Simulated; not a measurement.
BSiNH6O: molecular dynamics (part 1 of 3)

System: BSiNH6O.
Method: UKS BLYP/def2-SVP.

It belongs to a series of runs on one base structure; here: dynamics from the highest image of the converged band. Figures and captions count atoms from 1; the log counts them from 0 in places.

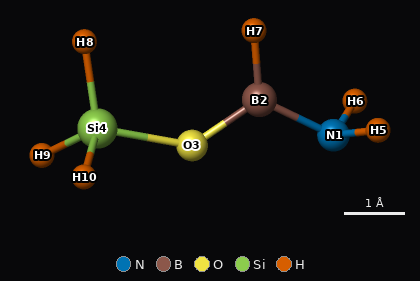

The starting structure (ball-and-stick view, seen at a tilt; atoms are numbered from 1 in the order of the input). Bond lengths as drawn: B–H 1.23 Å, B–N 1.47 Å, B–O 1.37 Å, H–N 1.03 Å, H–Si 1.50 Å and O–Si 1.70 Å.

Input
```yaml
crystal:
  periodic: [false, false, false]
  atoms:
    - { symbol: "N", position_ang: [-1.499002, 1.484507, -0.713504] }
    - { symbol: B, position_ang: [-0.411409, 0.803089, 0.008045] }
    - { symbol: O, position_ang: [-0.115663, -0.487785, -0.329015] }
    - { symbol: Si, position_ang: [1.054895, -1.592187, 0.217895] }
    - { symbol: H, position_ang: [-1.144693, 2.360554, -1.130648] }
    - { symbol: H, position_ang: [-2.206059, 1.818815, -0.038422] }
    - { symbol: H, position_ang: [0.25396, 1.32309, 0.903117] }
    - { symbol: H, position_ang: [1.733948, -1.089044, 1.457734] }
    - { symbol: H, position_ang: [0.357412, -2.884079, 0.501957] }
    - { symbol: H, position_ang: [2.059613, -1.78816, -0.874258] }
magnetization:
  spin_polarized: true
basis:
  gaussian: { orbitals: def2-SVP }
hamiltonian:
  xc: blyp
md:
  timestep: 0.5
  n_steps: 200
  ensemble: nve
  temperature: 100.0
  initial_velocities: maxwell_boltzmann
  seed: 4543
```

Machine: 2 threads of Intel Xeon @ 2.90GHz (Ice Lake), 16 GiB of memory available, shared host.

Command:
```bash
dft run input.yaml --threads 2 --pin off --max-ram 3072MiB --backend cpu --events-out ev --progress --plain --runs-dir out
```

The program's output
```
Engine: dft, x86_64-unknown-linux-gnu
Functional definition: BLYP
  parameter beta = 0.0042
  parameter a = 0.04918
  parameter b = 0.132
  parameter c = 0.2533
  parameter d = 0.349
  exchange = b88_x(beta = beta)
  correlation = lyp_c(a = a, b = b, c = c, d = d)
1013 factors; their error is unknown
mean field evaluation 1: about -12172.1692 eV, gradient 5.4e1 eV
mean field evaluation 2: about -12096.2661 eV, gradient 1.3e2 eV
mean field evaluation 4: about -12183.5770 eV, gradient 5.7e0 eV
mean field evaluation 8: about -12183.7316 eV, gradient 1.4e-1 eV
mean field evaluation 16: about -12183.6749 eV, gradient 4.0e-5 eV
mean field -12183.67486240 eV, -447.7417928019 hartree, gradient 4.0e-5 eV, S^2 0.000000; 0 other end points of the search recorded, 0 dependent functions left out
the calculation of the forces begins
reference -12183.67522717 eV, -447.7418062069 hartree; 20, 20 occupied and 70, 70 virtual orbitals, 1013 factors
md step     0: t =     0.00 fs  T =   100.0 K  F+E_penalty+E_count = -12183.67486240 eV  E_kin = 0.103408 eV  conserved = -12183.57145441 eV  (28 SCF iters)
these checks for a lower state are left out or cut short: starts, cluster_reference, orbital_swaps, neighbouring_geometries, increment
1013 factors; their error is unknown
mean field -12183.67343139 eV, -447.7417402130 hartree, gradient 1.8e-5 eV, S^2 0.000000; 0 other end points of the search recorded, 0 dependent functions left out
the calculation of the forces begins
reference -12183.67379623 eV, -447.7417536209 hartree; 20, 20 occupied and 70, 70 virtual orbitals, 1013 factors
md step     1: t =     0.50 fs  T =    98.6 K  F+E_penalty+E_count = -12183.67343139 eV  E_kin = 0.101999 eV  conserved = -12183.57143259 eV  (31 SCF iters)
[... from here on the SCF iterations and repeated set-up lines of each step are left out, up to the last step ...]
md step     2: t =     1.00 fs  T =    94.7 K  F+E_penalty+E_count = -12183.66933210 eV  E_kin = 0.097962 eV  conserved = -12183.57137040 eV  (31 SCF iters)
md step     3: t =     1.50 fs  T =    89.2 K  F+E_penalty+E_count = -12183.66354495 eV  E_kin = 0.092257 eV  conserved = -12183.57128808 eV  (31 SCF iters)
md step     4: t =     2.00 fs  T =    83.3 K  F+E_penalty+E_count = -12183.65735268 eV  E_kin = 0.086136 eV  conserved = -12183.57121619 eV  (31 SCF iters)
md step     5: t =     2.50 fs  T =    78.0 K  F+E_penalty+E_count = -12183.65187721 eV  E_kin = 0.080698 eV  conserved = -12183.57117956 eV  (25 SCF iters)
md step     6: t =     3.00 fs  T =    74.0 K  F+E_penalty+E_count = -12183.64769748 eV  E_kin = 0.076511 eV  conserved = -12183.57118610 eV  (25 SCF iters)
md step     7: t =     3.50 fs  T =    71.1 K  F+E_penalty+E_count = -12183.64472608 eV  E_kin = 0.073502 eV  conserved = -12183.57122367 eV  (25 SCF iters)
md step     8: t =     4.00 fs  T =    68.8 K  F+E_penalty+E_count = -12183.64239068 eV  E_kin = 0.071122 eV  conserved = -12183.57126823 eV  (24 SCF iters)
md step     9: t =     4.50 fs  T =    66.4 K  F+E_penalty+E_count = -12183.64000055 eV  E_kin = 0.068704 eV  conserved = -12183.57129700 eV  (24 SCF iters)
md step    10: t =     5.00 fs  T =    63.6 K  F+E_penalty+E_count = -12183.63709971 eV  E_kin = 0.065801 eV  conserved = -12183.57129844 eV  (25 SCF iters)
md step    11: t =     5.50 fs  T =    60.3 K  F+E_penalty+E_count = -12183.63365253 eV  E_kin = 0.062378 eV  conserved = -12183.57127464 eV  (25 SCF iters)
md step    12: t =     6.00 fs  T =    56.8 K  F+E_penalty+E_count = -12183.63001974 eV  E_kin = 0.058782 eV  conserved = -12183.57123742 eV  (25 SCF iters)
md step    13: t =     6.50 fs  T =    53.7 K  F+E_penalty+E_count = -12183.62678023 eV  E_kin = 0.055579 eV  conserved = -12183.57120150 eV  (25 SCF iters)
md step    14: t =     7.00 fs  T =    51.6 K  F+E_penalty+E_count = -12183.62449799 eV  E_kin = 0.053318 eV  conserved = -12183.57117966 eV  (25 SCF iters)
md step    15: t =     7.50 fs  T =    50.6 K  F+E_penalty+E_count = -12183.62351949 eV  E_kin = 0.052341 eV  conserved = -12183.57117839 eV  (25 SCF iters)
md step    16: t =     8.00 fs  T =    50.9 K  F+E_penalty+E_count = -12183.62386271 eV  E_kin = 0.052664 eV  conserved = -12183.57119859 eV  (25 SCF iters)
md step    17: t =     8.50 fs  T =    52.2 K  F+E_penalty+E_count = -12183.62521288 eV  E_kin = 0.053980 eV  conserved = -12183.57123309 eV  (25 SCF iters)
md step    18: t =     9.00 fs  T =    53.9 K  F+E_penalty+E_count = -12183.62703165 eV  E_kin = 0.055762 eV  conserved = -12183.57126995 eV  (24 SCF iters)
md step    19: t =     9.50 fs  T =    55.6 K  F+E_penalty+E_count = -12183.62874738 eV  E_kin = 0.057452 eV  conserved = -12183.57129491 eV  (24 SCF iters)
md step    20: t =    10.00 fs  T =    56.7 K  F+E_penalty+E_count = -12183.62997959 eV  E_kin = 0.058684 eV  conserved = -12183.57129603 eV  (30 SCF iters)
md step    21: t =    10.50 fs  T =    57.5 K  F+E_penalty+E_count = -12183.63072247 eV  E_kin = 0.059453 eV  conserved = -12183.57126944 eV  (29 SCF iters)
md step    22: t =    11.00 fs  T =    58.2 K  F+E_penalty+E_count = -12183.63140047 eV  E_kin = 0.060177 eV  conserved = -12183.57122313 eV  (24 SCF iters)
md step    23: t =    11.50 fs  T =    59.5 K  F+E_penalty+E_count = -12183.63273695 eV  E_kin = 0.061560 eV  conserved = -12183.57117666 eV  (25 SCF iters)
md step    24: t =    12.00 fs  T =    62.2 K  F+E_penalty+E_count = -12183.63544964 eV  E_kin = 0.064296 eV  conserved = -12183.57115347 eV  (25 SCF iters)
md step    25: t =    12.50 fs  T =    66.5 K  F+E_penalty+E_count = -12183.63989054 eV  E_kin = 0.068721 eV  conserved = -12183.57116934 eV  (25 SCF iters)
md step    26: t =    13.00 fs  T =    72.1 K  F+E_penalty+E_count = -12183.64580780 eV  E_kin = 0.074585 eV  conserved = -12183.57122290 eV  (25 SCF iters)
md step    27: t =    13.50 fs  T =    78.4 K  F+E_penalty+E_count = -12183.65236914 eV  E_kin = 0.081074 eV  conserved = -12183.57129526 eV  (25 SCF iters)
md step    28: t =    14.00 fs  T =    84.2 K  F+E_penalty+E_count = -12183.65845227 eV  E_kin = 0.087093 eV  conserved = -12183.57135913 eV  (30 SCF iters)
md step    29: t =    14.50 fs  T =    88.7 K  F+E_penalty+E_count = -12183.66306549 eV  E_kin = 0.091674 eV  conserved = -12183.57139153 eV  (30 SCF iters)
md step    30: t =    15.00 fs  T =    91.2 K  F+E_penalty+E_count = -12183.66570548 eV  E_kin = 0.094323 eV  conserved = -12183.57138261 eV  (30 SCF iters)
md step    31: t =    15.50 fs  T =    92.0 K  F+E_penalty+E_count = -12183.66651363 eV  E_kin = 0.095176 eV  conserved = -12183.57133789 eV  (30 SCF iters)
md step    32: t =    16.00 fs  T =    91.8 K  F+E_penalty+E_count = -12183.66619845 eV  E_kin = 0.094925 eV  conserved = -12183.57127301 eV  (30 SCF iters)
md step    33: t =    16.50 fs  T =    91.5 K  F+E_penalty+E_count = -12183.66578978 eV  E_kin = 0.094581 eV  conserved = -12183.57120851 eV  (30 SCF iters)
md step    34: t =    17.00 fs  T =    92.0 K  F+E_penalty+E_count = -12183.66632146 eV  E_kin = 0.095160 eV  conserved = -12183.57116111 eV  (30 SCF iters)
md step    35: t =    17.50 fs  T =    94.2 K  F+E_penalty+E_count = -12183.66854955 eV  E_kin = 0.097407 eV  conserved = -12183.57114274 eV  (30 SCF iters)
md step    36: t =    18.00 fs  T =    98.3 K  F+E_penalty+E_count = -12183.67276466 eV  E_kin = 0.101608 eV  conserved = -12183.57115629 eV  (30 SCF iters)
md step    37: t =    18.50 fs  T =   104.0 K  F+E_penalty+E_count = -12183.67874469 eV  E_kin = 0.107549 eV  conserved = -12183.57119549 eV  (30 SCF iters)
md step    38: t =    19.00 fs  T =   110.8 K  F+E_penalty+E_count = -12183.68585402 eV  E_kin = 0.114608 eV  conserved = -12183.57124619 eV  (30 SCF iters)
md step    39: t =    19.50 fs  T =   118.0 K  F+E_penalty+E_count = -12183.69326858 eV  E_kin = 0.121979 eV  conserved = -12183.57128968 eV  (30 SCF iters)
md step    40: t =    20.00 fs  T =   124.7 K  F+E_penalty+E_count = -12183.70027096 eV  E_kin = 0.128962 eV  conserved = -12183.57130850 eV  (30 SCF iters)
md step    41: t =    20.50 fs  T =   130.8 K  F+E_penalty+E_count = -12183.70652338 eV  E_kin = 0.135230 eV  conserved = -12183.57129321 eV  (30 SCF iters)
md step    42: t =    21.00 fs  T =   136.3 K  F+E_penalty+E_count = -12183.71221052 eV  E_kin = 0.140962 eV  conserved = -12183.57124860 eV  (29 SCF iters)
md step    43: t =    21.50 fs  T =   141.9 K  F+E_penalty+E_count = -12183.71796776 eV  E_kin = 0.146774 eV  conserved = -12183.57119355 eV  (30 SCF iters)
md step    44: t =    22.00 fs  T =   148.4 K  F+E_penalty+E_count = -12183.72459860 eV  E_kin = 0.153446 eV  conserved = -12183.57115306 eV  (30 SCF iters)
md step    45: t =    22.50 fs  T =   156.2 K  F+E_penalty+E_count = -12183.73270035 eV  E_kin = 0.161555 eV  conserved = -12183.57114554 eV  (30 SCF iters)
md step    46: t =    23.00 fs  T =   165.6 K  F+E_penalty+E_count = -12183.74239034 eV  E_kin = 0.171216 eV  conserved = -12183.57117398 eV  (30 SCF iters)
md step    47: t =    23.50 fs  T =   176.1 K  F+E_penalty+E_count = -12183.75327875 eV  E_kin = 0.182057 eV  conserved = -12183.57122219 eV  (30 SCF iters)
md step    48: t =    24.00 fs  T =   187.1 K  F+E_penalty+E_count = -12183.76470894 eV  E_kin = 0.193443 eV  conserved = -12183.57126600 eV  (30 SCF iters)
md step    49: t =    24.50 fs  T =   198.1 K  F+E_penalty+E_count = -12183.77612229 eV  E_kin = 0.204837 eV  conserved = -12183.57128521 eV  (30 SCF iters)
md step    50: t =    25.00 fs  T =   209.0 K  F+E_penalty+E_count = -12183.78736213 eV  E_kin = 0.216090 eV  conserved = -12183.57127206 eV  (30 SCF iters)
md step    51: t =    25.50 fs  T =   220.1 K  F+E_penalty+E_count = -12183.79878700 eV  E_kin = 0.227555 eV  conserved = -12183.57123227 eV  (30 SCF iters)
md step    52: t =    26.00 fs  T =   232.1 K  F+E_penalty+E_count = -12183.81117448 eV  E_kin = 0.239994 eV  conserved = -12183.57118053 eV  (29 SCF iters)
md step    53: t =    26.50 fs  T =   246.0 K  F+E_penalty+E_count = -12183.82548291 eV  E_kin = 0.254349 eV  conserved = -12183.57113366 eV  (29 SCF iters)
md step    54: t =    27.00 fs  T =   262.5 K  F+E_penalty+E_count = -12183.84257269 eV  E_kin = 0.271467 eV  conserved = -12183.57110581 eV  (29 SCF iters)
md step    55: t =    27.50 fs  T =   282.2 K  F+E_penalty+E_count = -12183.86297312 eV  E_kin = 0.291869 eV  conserved = -12183.57110420 eV  (30 SCF iters)
md step    56: t =    28.00 fs  T =   305.2 K  F+E_penalty+E_count = -12183.88675647 eV  E_kin = 0.315628 eV  conserved = -12183.57112811 eV  (30 SCF iters)
md step    57: t =    28.50 fs  T =   331.1 K  F+E_penalty+E_count = -12183.91354505 eV  E_kin = 0.342377 eV  conserved = -12183.57116849 eV  (30 SCF iters)
md step    58: t =    29.00 fs  T =   359.2 K  F+E_penalty+E_count = -12183.94265123 eV  E_kin = 0.371441 eV  conserved = -12183.57121024 eV  (30 SCF iters)
md step    59: t =    29.50 fs  T =   388.8 K  F+E_penalty+E_count = -12183.97331502 eV  E_kin = 0.402078 eV  conserved = -12183.57123723 eV  (30 SCF iters)
md step    60: t =    30.00 fs  T =   419.4 K  F+E_penalty+E_count = -12184.00496529 eV  E_kin = 0.433727 eV  conserved = -12183.57123838 eV  (30 SCF iters)
md step    61: t =    30.50 fs  T =   450.8 K  F+E_penalty+E_count = -12184.03740359 eV  E_kin = 0.466189 eV  conserved = -12183.57121482 eV  (29 SCF iters)
md step    62: t =    31.00 fs  T =   483.2 K  F+E_penalty+E_count = -12184.07080925 eV  E_kin = 0.499627 eV  conserved = -12183.57118267 eV  (29 SCF iters)
md step    63: t =    31.50 fs  T =   516.7 K  F+E_penalty+E_count = -12184.10552767 eV  E_kin = 0.534360 eV  conserved = -12183.57116788 eV  (29 SCF iters)
md step    64: t =    32.00 fs  T =   551.7 K  F+E_penalty+E_count = -12184.14171840 eV  E_kin = 0.570524 eV  conserved = -12183.57119449 eV  (29 SCF iters)
md step    65: t =    32.50 fs  T =   587.7 K  F+E_penalty+E_count = -12184.17903873 eV  E_kin = 0.607770 eV  conserved = -12183.57126913 eV  (29 SCF iters)
md step    66: t =    33.00 fs  T =   623.9 K  F+E_penalty+E_count = -12184.21655906 eV  E_kin = 0.645180 eV  conserved = -12183.57137883 eV  (29 SCF iters)
md step    67: t =    33.50 fs  T =   659.0 K  F+E_penalty+E_count = -12184.25297068 eV  E_kin = 0.681475 eV  conserved = -12183.57149545 eV  (30 SCF iters)
md step    68: t =    34.00 fs  T =   691.8 K  F+E_penalty+E_count = -12184.28699542 eV  E_kin = 0.715407 eV  conserved = -12183.57158877 eV  (30 SCF iters)
md step    69: t =    34.50 fs  T =   721.6 K  F+E_penalty+E_count = -12184.31779800 eV  E_kin = 0.746157 eV  conserved = -12183.57164136 eV  (30 SCF iters)
md step    70: t =    35.00 fs  T =   748.1 K  F+E_penalty+E_count = -12184.34521339 eV  E_kin = 0.773561 eV  conserved = -12183.57165200 eV  (30 SCF iters)
md step    71: t =    35.50 fs  T =   771.8 K  F+E_penalty+E_count = -12184.36972211 eV  E_kin = 0.798089 eV  conserved = -12183.57163278 eV  (29 SCF iters)
md step    72: t =    36.00 fs  T =   793.6 K  F+E_penalty+E_count = -12184.39221690 eV  E_kin = 0.820612 eV  conserved = -12183.57160449 eV  (29 SCF iters)
md step    73: t =    36.50 fs  T =   814.3 K  F+E_penalty+E_count = -12184.41365574 eV  E_kin = 0.842069 eV  conserved = -12183.57158711 eV  (29 SCF iters)
md step    74: t =    37.00 fs  T =   834.7 K  F+E_penalty+E_count = -12184.43471562 eV  E_kin = 0.863119 eV  conserved = -12183.57159644 eV  (29 SCF iters)
md step    75: t =    37.50 fs  T =   854.8 K  F+E_penalty+E_count = -12184.45552459 eV  E_kin = 0.883885 eV  conserved = -12183.57163995 eV  (30 SCF iters)
md step    76: t =    38.00 fs  T =   874.0 K  F+E_penalty+E_count = -12184.47553253 eV  E_kin = 0.903817 eV  conserved = -12183.57171537 eV  (29 SCF iters)
md step    77: t =    38.50 fs  T =   891.4 K  F+E_penalty+E_count = -12184.49354470 eV  E_kin = 0.921734 eV  conserved = -12183.57181022 eV  (29 SCF iters)
md step    78: t =    39.00 fs  T =   905.2 K  F+E_penalty+E_count = -12184.50791774 eV  E_kin = 0.936011 eV  conserved = -12183.57190653 eV  (29 SCF iters)
md step    79: t =    39.50 fs  T =   913.7 K  F+E_penalty+E_count = -12184.51687158 eV  E_kin = 0.944890 eV  conserved = -12183.57198177 eV  (29 SCF iters)
md step    80: t =    40.00 fs  T =   915.6 K  F+E_penalty+E_count = -12184.51886027 eV  E_kin = 0.946843 eV  conserved = -12183.57201756 eV  (29 SCF iters)
md step    81: t =    40.50 fs  T =   909.9 K  F+E_penalty+E_count = -12184.51289351 eV  E_kin = 0.940888 eV  conserved = -12183.57200557 eV  (29 SCF iters)
md step    82: t =    41.00 fs  T =   896.2 K  F+E_penalty+E_count = -12184.49871127 eV  E_kin = 0.926760 eV  conserved = -12183.57195127 eV  (29 SCF iters)
md step    83: t =    41.50 fs  T =   875.1 K  F+E_penalty+E_count = -12184.47675443 eV  E_kin = 0.904883 eV  conserved = -12183.57187147 eV  (29 SCF iters)
md step    84: t =    42.00 fs  T =   847.3 K  F+E_penalty+E_count = -12184.44795548 eV  E_kin = 0.876168 eV  conserved = -12183.57178721 eV  (29 SCF iters)
md step    85: t =    42.50 fs  T =   814.0 K  F+E_penalty+E_count = -12184.41345170 eV  E_kin = 0.841738 eV  conserved = -12183.57171399 eV  (29 SCF iters)
md step    86: t =    43.00 fs  T =   776.2 K  F+E_penalty+E_count = -12184.37435653 eV  E_kin = 0.802701 eV  conserved = -12183.57165594 eV  (30 SCF iters)
md step    87: t =    43.50 fs  T =   735.0 K  F+E_penalty+E_count = -12184.33167632 eV  E_kin = 0.760070 eV  conserved = -12183.57160661 eV  (29 SCF iters)
md step    88: t =    44.00 fs  T =   691.3 K  F+E_penalty+E_count = -12184.28636738 eV  E_kin = 0.714812 eV  conserved = -12183.57155569 eV  (30 SCF iters)
md step    89: t =    44.50 fs  T =   645.9 K  F+E_penalty+E_count = -12184.23944858 eV  E_kin = 0.667953 eV  conserved = -12183.57149563 eV  (29 SCF iters)
```

The BLYP/def2-SVP dynamics run behind this (10 atoms in its input) needed 6.2 min of wall time on 2 threads of Intel Xeon Platinum 8375C (Ice Lake). The machine was shared with other jobs. The program was a development build.
